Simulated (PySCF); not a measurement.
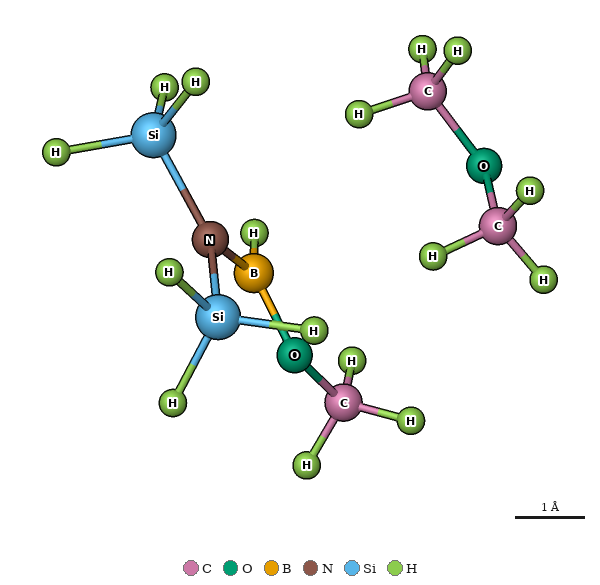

Figure 1. The structure as given in the input (ball-and-stick view, seen at a tilt). Bond lengths as drawn: B–H 1.18 Å, B–N 1.42 Å, B–O 1.35 Å, C–H 1.09 to 1.10 Å, C–O 1.40 Å, H–Si 1.46 to 1.47 Å and N–Si 1.74 to 1.76 Å.

**Run report: C₃H₁₆BNO₂Si₂, geometry relaxation**

C₃H₁₆BNO₂Si₂, computed with PBE0-D3(BJ)/ma-def2-SVP geometry optimisation, gas phase (PySCF 2.14.0).

**Input**
```
{"job": {"xc": "PBE0", "basis": "ma-def2-SVP", "d3": "d3bj", "grid": 1, "kind": "geom"}, "charge": 0, "multiplicity": 1}
C      2.547602    -0.229755     0.617131
O      1.186896     0.103995     0.666266
B      0.185839    -0.649336     0.165814
N     -1.096946    -0.071545     0.324566
Si    -2.576712    -0.788005    -0.236850
Si    -1.032435     1.452833     1.197454
H      2.715792    -1.120672     0.006903
H      2.911214    -0.413015     1.632484
H      3.100459     0.610037     0.188492
H      0.364120    -1.688839    -0.358179
H     -3.233157     0.170389    -1.134467
H     -2.244023    -2.011101    -0.966387
H     -3.428197    -1.088134     0.918804
H     -0.488454     1.231980     2.535056
H     -0.254655     2.430424     0.434539
H     -2.428077     1.893346     1.280829
O      1.336618     0.234837    -3.248630
C      1.435358     1.498833    -2.644177
C      0.007128    -0.158417    -3.474180
H      2.497906     1.711804    -2.541609
H      0.969261     2.272332    -3.268664
H      0.958060     1.506949    -1.656992
H     -0.552554    -0.233985    -2.533453
H      0.049420    -1.135061    -3.952103
H     -0.506938     0.549371    -4.137291
```

The first line tells a small driver script what to run in PySCF; the rest is the geometry in Å.

Command:
```bash
OMP_NUM_THREADS=1 python <driver script> task.json out
```

**Log**
```
step   0  E = -931.98459862  max force = 0.013873
step   1  E = -931.99025249  max force = 0.005033
step   2  E = -931.99080093  max force = 0.001329
step   3  E = -931.99121103  max force = 0.003514
step   4  E = -931.99168634  max force = 0.002920
step   5  E = -931.99228312  max force = 0.002899
step   6  E = -931.99289309  max force = 0.001514
step   7  E = -931.99315727  max force = 0.001007
step   8  E = -931.99341513  max force = 0.001325
step   9  E = -931.99329458  max force = 0.002592
step  10  E = -931.99363817  max force = 0.000400
step  11  E = -931.99371989  max force = 0.000412
step  12  E = -931.99378067  max force = 0.000199
step  13  E = -931.99381802  max force = 0.000418
step  14  E = -931.99381661  max force = 0.000381
optimisation converged
```

**Trajectory as extended XYZ (Å, eV, eV/Å), 9 of the 15 frames kept, from step=0 to step=14**
```
25
Properties=species:S:1:pos:R:3:forces:R:3 step=0 energy=-25360.59268
C     2.5476   -0.2298    0.6171   -0.2432   0.0491   0.0429
O     1.1869    0.1040    0.6663    0.6825   0.1870   0.1697
B     0.1858   -0.6493    0.1658   -0.4550   0.2938   0.1075
N    -1.0970   -0.0716    0.3246    0.1336  -0.0991  -0.0120
Si   -2.5767   -0.7880   -0.2369    0.2650   0.1851   0.0915
Si   -1.0324    1.4528    1.1974   -0.0430  -0.2571  -0.2205
H     2.7158   -1.1207    0.0069    0.0750  -0.2357  -0.1759
H     2.9112   -0.4130    1.6325    0.1352  -0.0370   0.2103
H     3.1005    0.6100    0.1885    0.1750   0.1567  -0.0985
H     0.3641   -1.6888   -0.3582    0.2397  -0.7134  -0.3581
H    -3.2332    0.1704   -1.1345   -0.3969   0.2457  -0.3005
H    -2.2440   -2.0111   -0.9664    0.0615  -0.4988  -0.2823
H    -3.4282   -1.0881    0.9188   -0.4516  -0.1284   0.3122
H    -0.4884    1.2320    2.5351    0.1620   0.0877   0.5603
H    -0.2547    2.4304    0.4345    0.2326   0.4741  -0.1657
H    -2.4281    1.8934    1.2808   -0.5559   0.2701   0.1061
O     1.3366    0.2348   -3.2486   -0.2488   0.1204   0.1369
C     1.4354    1.4988   -2.6442   -0.0658  -0.6169  -0.3268
C     0.0071   -0.1584   -3.4742    0.7033   0.1894   0.0778
H     2.4979    1.7118   -2.5416    0.3193   0.1795   0.1064
H     0.9693    2.2723   -3.2687   -0.1045   0.2692  -0.1437
H     0.9581    1.5070   -1.6570   -0.0986   0.0764   0.2923
H    -0.5525   -0.2340   -2.5335   -0.1972  -0.0309   0.2029
H     0.0494   -1.1351   -3.9521   -0.1216  -0.3403  -0.1471
H    -0.5069    0.5494   -4.1373   -0.2026   0.1732  -0.1856
25
Properties=species:S:1:pos:R:3:forces:R:3 step=2 energy=-25360.76145
C     2.6362   -0.4158    0.4975   -0.0020  -0.0041  -0.0039
O     1.3089    0.0214    0.6353    0.0147   0.0030   0.0120
B     0.2407   -0.6738    0.1594   -0.0115  -0.0114  -0.0191
N    -1.0473   -0.0838    0.3401    0.0283   0.0027  -0.0104
Si   -2.5182   -0.8502   -0.2463   -0.0088   0.0111   0.0089
Si   -1.1000    1.4684    1.1923   -0.0111   0.0062   0.0074
H     2.7006   -1.3252   -0.1213   -0.0064   0.0044   0.0058
H     3.0626   -0.6230    1.4917   -0.0012  -0.0019  -0.0064
H     3.2319    0.3774    0.0211   -0.0034  -0.0008  -0.0089
H     0.3972   -1.7410   -0.3929   -0.0114   0.0140   0.0061
H    -3.2437    0.0690   -1.1775    0.0138  -0.0111   0.0071
H    -2.1521   -2.1023   -0.9681    0.0011   0.0073   0.0075
H    -3.4368   -1.1702    0.8887    0.0089   0.0000  -0.0087
H    -0.5735    1.3489    2.5815   -0.0077   0.0032  -0.0095
H    -0.3508    2.5289    0.4563   -0.0118  -0.0203   0.0009
H    -2.5442    1.8588    1.2494    0.0155  -0.0140  -0.0003
O     1.2981    0.3212   -3.0667   -0.0009   0.0145  -0.0379
C     1.3803    1.6178   -2.5556    0.0138   0.0096   0.0683
C     0.0019   -0.0519   -3.4218   -0.0339  -0.0292   0.0525
H     2.4429    1.8487   -2.3940   -0.0125  -0.0017   0.0040
H     0.9605    2.3653   -3.2576    0.0116  -0.0172  -0.0164
H     0.8501    1.7135   -1.5886   -0.0085   0.0150  -0.0240
H    -0.6697   -0.0846   -2.5420   -0.0154   0.0235  -0.0277
H     0.0447   -1.0580   -3.8616    0.0130   0.0047   0.0009
H    -0.4394    0.6437   -4.1630    0.0258  -0.0075  -0.0079
25
Properties=species:S:1:pos:R:3:forces:R:3 step=4 energy=-25360.78554
C     2.6706   -0.4849    0.3444   -0.0433  -0.0037   0.0097
O     1.3516   -0.0616    0.5827    0.1502  -0.0032   0.0138
B     0.2792   -0.7326    0.0884   -0.0749   0.0386  -0.0002
N    -1.0094   -0.1636    0.3250   -0.0669  -0.0284  -0.0333
Si   -2.4754   -0.9438   -0.2558    0.0423   0.0192   0.0066
Si   -1.0972    1.3592    1.2197   -0.0130  -0.0330  -0.0439
H     2.6900   -1.4128   -0.2485    0.0212  -0.0018   0.0017
H     3.1815   -0.6561    1.3046   -0.0032   0.0059   0.0029
H     3.2151    0.2942   -0.2100   -0.0084   0.0148  -0.0018
H     0.4171   -1.7757   -0.5085    0.0269  -0.0169  -0.0106
H    -3.2028   -0.0407   -1.2009   -0.0116  -0.0092   0.0030
H    -2.0963   -2.2014   -0.9604   -0.0201   0.0041  -0.0048
H    -3.3923   -1.2548    0.8821   -0.0084  -0.0023  -0.0047
H    -0.5675    1.2289    2.6056    0.0082  -0.0064   0.0079
H    -0.3839    2.4544    0.5027    0.0088   0.0179   0.0165
H    -2.5528    1.7000    1.2800   -0.0008   0.0206   0.0240
O     1.2032    0.4272   -2.7551    0.0340   0.0098  -0.0258
C     1.2978    1.7780   -2.4115   -0.0263  -0.0356  -0.0022
C    -0.0141    0.0876   -3.3469    0.0050  -0.0073   0.0373
H     2.3260    1.9725   -2.0777    0.0104  -0.0094   0.0143
H     1.0787    2.4337   -3.2768    0.0176   0.0050  -0.0080
H     0.6076    2.0422   -1.5896   -0.0331   0.0125   0.0009
H    -0.8647    0.2317   -2.6537   -0.0213   0.0248   0.0150
H     0.0311   -0.9735   -3.6276   -0.0023  -0.0093   0.0037
H    -0.2082    0.6899   -4.2557    0.0092  -0.0066  -0.0220
25
Properties=species:S:1:pos:R:3:forces:R:3 step=5 energy=-25360.80178
C     2.7382   -0.3493    0.2514   -0.0382  -0.0763   0.0262
O     1.4190   -0.0173    0.5941    0.1037   0.1304  -0.0157
B     0.3540   -0.6355    0.0173   -0.0817  -0.1423  -0.1491
N    -0.9465   -0.1205    0.3141   -0.0596   0.0187   0.0413
Si   -2.4031   -0.9004   -0.2811    0.0164   0.0054   0.0134
Si   -1.0659    1.3125    1.3411   -0.0350  -0.0408  -0.0480
H     2.7800   -1.3056   -0.2940    0.0225  -0.0090   0.0029
H     3.3441   -0.4260    1.1666    0.0035   0.0161   0.0037
H     3.1687    0.4319   -0.3945    0.0278   0.0080   0.0231
H     0.5026   -1.6219   -0.6674    0.0141  -0.0690   0.0990
H    -3.1441   -0.0040   -1.2221   -0.0036   0.0119  -0.0059
H    -2.0299   -2.1556   -0.9924    0.0044   0.0010  -0.0126
H    -3.3211   -1.2189    0.8537   -0.0106  -0.0119   0.0015
H    -0.5351    1.0793    2.7130    0.0221  -0.0175   0.0114
H    -0.3873    2.4877    0.7286    0.0452   0.0365  -0.0197
H    -2.5295    1.6097    1.4354   -0.0066   0.0262   0.0204
O     0.9572    0.3096   -2.4753    0.0077   0.1236   0.0160
C     1.1762    1.6850   -2.3743   -0.0260   0.0631  -0.0444
C    -0.1128   -0.0136   -3.3120    0.0056  -0.0500  -0.0201
H     2.0543    1.8500   -1.7363   -0.0117  -0.0162   0.0129
H     1.3696    2.1389   -3.3657    0.0112   0.0001  -0.0020
H     0.3104    2.2023   -1.9191   -0.0130   0.0032   0.0117
H    -1.0608    0.4458   -2.9678    0.0316  -0.0200   0.0219
H    -0.2221   -1.1069   -3.3075   -0.0301   0.0044   0.0123
H     0.0718    0.3182   -4.3523    0.0003   0.0044  -0.0001
25
Properties=species:S:1:pos:R:3:forces:R:3 step=7 energy=-25360.82557
C     2.7950   -0.4603    0.3106    0.0342  -0.0113  -0.0141
O     1.4689   -0.1001    0.5831   -0.0438   0.0269  -0.0431
B     0.4108   -0.7268   -0.0035   -0.0390  -0.0135  -0.0125
N    -0.8918   -0.2041    0.2771   -0.0120   0.0014   0.0247
Si   -2.3506   -0.9650   -0.3321   -0.0040  -0.0046  -0.0010
Si   -0.9891    1.2233    1.3139   -0.0013  -0.0083  -0.0051
H     2.8540   -1.4396   -0.1915   -0.0015  -0.0058   0.0076
H     3.3613   -0.5035    1.2533   -0.0005   0.0035   0.0001
H     3.2622    0.2910   -0.3462    0.0124   0.0088   0.0007
H     0.5702   -1.7372   -0.6522    0.0134   0.0105  -0.0102
H    -3.0907   -0.0442   -1.2506   -0.0015   0.0052   0.0061
H    -1.9820   -2.2031   -1.0761    0.0089   0.0052  -0.0084
H    -3.2708   -1.3132    0.7929   -0.0016  -0.0032   0.0003
H    -0.4528    0.9612    2.6794    0.0102  -0.0015   0.0015
H    -0.2936    2.3982    0.7147    0.0167   0.0008  -0.0102
H    -2.4464    1.5469    1.4276   -0.0014   0.0047  -0.0036
O     0.8622    0.4982   -2.4600    0.0123  -0.0018   0.0518
C     1.0216    1.8826   -2.3698    0.0191  -0.0165  -0.0240
C    -0.1798    0.1135   -3.3059   -0.0078  -0.0005   0.0385
H     1.8529    2.0852   -1.6813    0.0016  -0.0099   0.0158
H     1.2592    2.3280   -3.3559   -0.0043   0.0101   0.0098
H     0.1126    2.3729   -1.9733   -0.0215   0.0023   0.0014
H    -1.1442    0.5567   -2.9888    0.0063  -0.0138  -0.0128
H    -0.2625   -0.9813   -3.2618    0.0016   0.0006  -0.0047
H     0.0122    0.4133   -4.3543    0.0032   0.0106  -0.0085
25
Properties=species:S:1:pos:R:3:forces:R:3 step=9 energy=-25360.82931
C     2.7408   -0.4406    0.2765   -0.0734   0.0099   0.0040
O     1.4097   -0.0577    0.4973    0.0569  -0.0266   0.0860
B     0.3502   -0.6993   -0.0743    0.1333  -0.0539  -0.0243
N    -0.9479   -0.1776    0.2297   -0.0027   0.0499  -0.0762
Si   -2.4163   -0.9156   -0.3807    0.0235  -0.0222  -0.0185
Si   -0.9905    1.2673    1.2447    0.0103  -0.0034   0.0387
H     2.8039   -1.4335   -0.1979   -0.0027   0.0131  -0.0081
H     3.2728   -0.4679    1.2397    0.0053  -0.0016   0.0019
H     3.2416    0.2909   -0.3783   -0.0047  -0.0114  -0.0135
H     0.5155   -1.7196   -0.7068   -0.0437  -0.0055   0.0340
H    -3.1667    0.0398   -1.2548   -0.0056   0.0002   0.0031
H    -2.0465   -2.1207   -1.1787   -0.0197   0.0110   0.0060
H    -3.3228   -1.3124    0.7396    0.0010   0.0053  -0.0005
H    -0.4335    1.0022    2.6022   -0.0115   0.0223  -0.0037
H    -0.2694    2.4139    0.6165   -0.0334  -0.0205   0.0344
H    -2.4369    1.6314    1.3788    0.0045   0.0069   0.0011
O     0.9256    0.4375   -2.3570   -0.0215   0.0115  -0.0442
C     1.0285    1.8225   -2.2036    0.0431   0.0069  -0.0297
C    -0.0417    0.0473   -3.2849   -0.0508   0.0075   0.0177
H     1.8110    2.0173   -1.4573   -0.0357   0.0253  -0.0033
H     1.3056    2.3169   -3.1552    0.0152  -0.0141   0.0081
H     0.0810    2.2663   -1.8441   -0.0039  -0.0193  -0.0046
H    -1.0431    0.4245   -3.0032   -0.0371   0.0124  -0.0133
H    -0.0742   -1.0507   -3.2983    0.0249  -0.0027  -0.0096
H     0.1910    0.4128   -4.3038    0.0285  -0.0011   0.0145
25
Properties=species:S:1:pos:R:3:forces:R:3 step=10 energy=-25360.83866
C     2.7690   -0.4549    0.2760    0.0095   0.0155  -0.0011
O     1.4426   -0.0825    0.5319    0.0015  -0.0118   0.0014
B     0.3818   -0.7077   -0.0551    0.0063   0.0125   0.0107
N    -0.9172   -0.1845    0.2492    0.0147   0.0034  -0.0196
Si   -2.3832   -0.9214   -0.3683   -0.0003  -0.0055   0.0006
Si   -0.9773    1.2375    1.2946    0.0014   0.0090   0.0008
H     2.8277   -1.4491   -0.1957   -0.0022  -0.0024  -0.0008
H     3.3291   -0.4721    1.2234   -0.0018  -0.0030  -0.0012
H     3.2455    0.2758   -0.3982   -0.0071  -0.0077  -0.0027
H     0.5372   -1.7218   -0.6983   -0.0049  -0.0087   0.0033
H    -3.1335    0.0330   -1.2436    0.0019   0.0058   0.0000
H    -2.0182   -2.1279   -1.1648   -0.0045   0.0030   0.0000
H    -3.2935   -1.3144    0.7505    0.0007  -0.0012  -0.0018
H    -0.4268    0.9606    2.6519   -0.0039  -0.0044   0.0000
H    -0.2652    2.4028    0.6941   -0.0051  -0.0030   0.0037
H    -2.4270    1.5889    1.4261    0.0022   0.0002   0.0027
O     0.8691    0.4691   -2.3582   -0.0190  -0.0173   0.0013
C     0.9867    1.8564   -2.2490    0.0129   0.0027   0.0206
C    -0.0791    0.0605   -3.2981    0.0055   0.0201  -0.0141
H     1.7297    2.0692   -1.4685   -0.0100   0.0079   0.0042
H     1.3227    2.3116   -3.2005    0.0037   0.0020  -0.0057
H     0.0277    2.3243   -1.9553   -0.0010  -0.0054  -0.0055
H    -1.0821    0.4687   -3.0667   -0.0036  -0.0042  -0.0011
H    -0.1293   -1.0366   -3.2722    0.0069  -0.0046   0.0008
H     0.1980    0.3808   -4.3213   -0.0038  -0.0029   0.0037
25
Properties=species:S:1:pos:R:3:forces:R:3 step=12 energy=-25360.84253
C     2.7665   -0.4743    0.2511    0.0079   0.0031  -0.0006
O     1.4466   -0.0939    0.5282   -0.0081   0.0010  -0.0048
B     0.3763   -0.6993   -0.0639   -0.0102   0.0030   0.0034
N    -0.9162   -0.1623    0.2471    0.0057  -0.0025   0.0073
Si   -2.3886   -0.8658   -0.3923   -0.0034  -0.0030   0.0049
Si   -0.9653    1.2339    1.3267   -0.0019   0.0036  -0.0024
H     2.8140   -1.4846   -0.1870   -0.0018  -0.0032   0.0039
H     3.3497   -0.4589    1.1841   -0.0007  -0.0011   0.0009
H     3.2247    0.2311   -0.4616   -0.0027  -0.0002  -0.0026
H     0.5147   -1.7180   -0.7044    0.0010  -0.0016  -0.0001
H    -3.1253    0.1224   -1.2416    0.0015   0.0036  -0.0013
H    -2.0380   -2.0535   -1.2225    0.0008   0.0003  -0.0030
H    -3.3062   -1.2818    0.7123   -0.0030   0.0034  -0.0027
H    -0.4152    0.9204    2.6761    0.0008  -0.0057  -0.0003
H    -0.2480    2.4097    0.7546    0.0011   0.0051   0.0027
H    -2.4120    1.5929    1.4712    0.0003  -0.0031  -0.0016
O     0.8460    0.4624   -2.3104    0.0054  -0.0030   0.0026
C     0.9188    1.8525   -2.1911    0.0077  -0.0019   0.0041
C    -0.0063    0.0288   -3.3279   -0.0019   0.0069  -0.0009
H     1.5559    2.0812   -1.3262    0.0029   0.0008   0.0000
H     1.3568    2.3144   -3.0968   -0.0056   0.0027  -0.0009
H    -0.0794    2.2974   -2.0166   -0.0030  -0.0014  -0.0015
H    -1.0363    0.4106   -3.1848    0.0076  -0.0102  -0.0010
H    -0.0287   -1.0693   -3.3024    0.0012   0.0005   0.0002
H     0.3501    0.3554   -4.3236   -0.0017   0.0029  -0.0064
25
Properties=species:S:1:pos:R:3:forces:R:3 step=14 energy=-25360.84351
C     2.7156   -0.5320    0.2875   -0.0023  -0.0027  -0.0046
O     1.4031   -0.1181    0.5543   -0.0122   0.0063   0.0038
B     0.3255   -0.6919   -0.0554    0.0126  -0.0196   0.0055
N    -0.9546   -0.1128    0.2292    0.0025   0.0048  -0.0038
Si   -2.4324   -0.7495   -0.4664   -0.0017  -0.0017  -0.0016
Si   -0.9903    1.2531    1.3478    0.0036   0.0024  -0.0005
H     2.7447   -1.5679   -0.0884    0.0021  -0.0029   0.0063
H     3.3069   -0.4687    1.2131   -0.0004   0.0003   0.0000
H     3.1737    0.1216   -0.4729    0.0008  -0.0010   0.0026
H     0.4428   -1.7183   -0.6885   -0.0005   0.0114  -0.0074
H    -3.1172    0.2942   -1.2928    0.0029   0.0004  -0.0021
H    -2.0978   -1.9143   -1.3349    0.0018  -0.0002  -0.0003
H    -3.3883   -1.1788    0.5998   -0.0015   0.0021  -0.0019
H    -0.4560    0.8875    2.6902   -0.0016  -0.0034  -0.0001
H    -0.2513    2.4362    0.8196    0.0021   0.0003   0.0030
H    -2.4327    1.6287    1.4909   -0.0013   0.0002  -0.0029
O     0.9352    0.4461   -2.2910   -0.0082   0.0011   0.0036
C     0.8813    1.8337   -2.1345   -0.0001  -0.0014   0.0009
C     0.1877   -0.0282   -3.3712   -0.0001   0.0051   0.0006
H     1.4443    2.0890   -1.2267    0.0017   0.0037  -0.0086
H     1.3298    2.3571   -3.0007   -0.0022  -0.0018  -0.0005
H    -0.1605    2.1868   -2.0115   -0.0003  -0.0018   0.0049
H    -0.8820    0.2417   -3.2745   -0.0029   0.0004  -0.0013
H     0.2745   -1.1232   -3.3856    0.0016   0.0004   0.0022
H     0.5611    0.3734   -4.3329    0.0036  -0.0024   0.0020
```

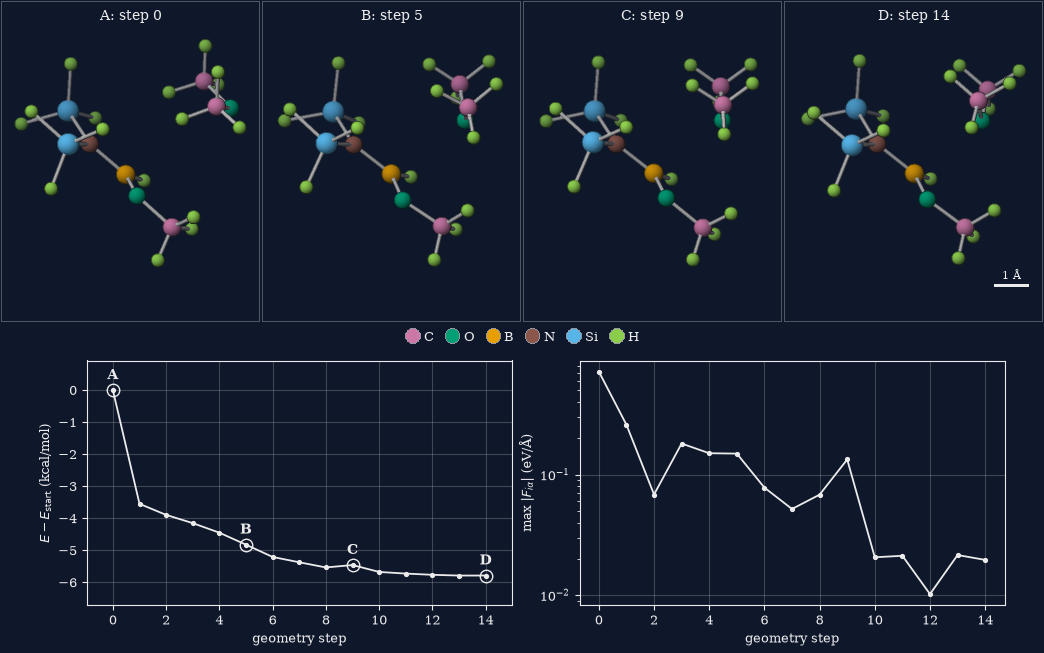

Figure 2. Frames of the relaxation (ball-and-stick view, seen at a tilt) above the curves, on which the letters mark them (steps are counted from 0).

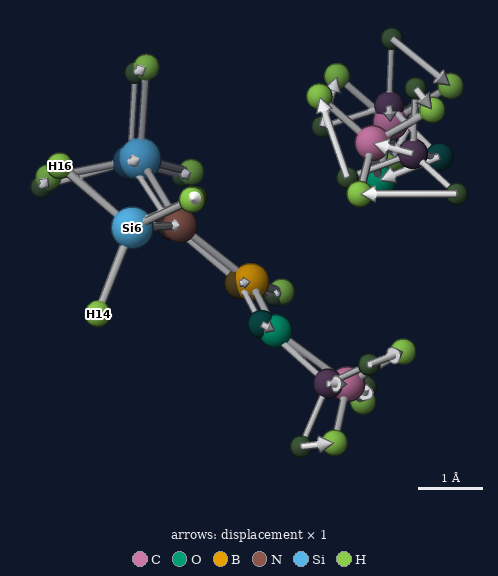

Figure 3. Start (faint) and end (solid) with the displacements as white arrows, at true length (ball-and-stick view, seen at a tilt). The two geometries are laid on each other by the best rigid fit. The atom that moves furthest after the best rigid fit is H20 (1.54 Å). Largest moves by element: H 1.54 Å, O 1.03 Å, C 0.66 Å, Si 0.21 Å, N 0.18 Å, B 0.18 Å. Distances before and after: B3–H10 1.178 → 1.212 Å, Si5–H11 1.468 → 1.497 Å, Si5–H12 1.462 → 1.491 Å, B3–N4 1.416 → 1.434 Å. Among the angles that change: B3–N4–Si6 112.1° → 117.1°, H11–Si5–H13 110.8° → 107.5°, C1–O2–B3 125.0° → 122.0°. After 14 geometry steps the energy has fallen by 5.78 kcal/mol. The largest force component goes from 0.71 to 0.02 eV/Å. (Atoms are counted from 1 in the order of the input.)

**Summary**

```json
{"quantity": "outcome", "value": "converged"}
{"quantity": "total energy", "value": "−931.993817 hartree"}
{"quantity": "dipole moment", "value": "1.97 D"}
{"quantity": "point group", "value": "C1"}
{"quantity": "hardware", "value": "1 CPU thread, shared host"}
{"quantity": "wall time", "value": "4.3 min"}
{"quantity": "peak memory", "value": "1.6 GiB"}
```

Hardware: one thread of AMD EPYC 9R45. The machine was shared with other jobs.
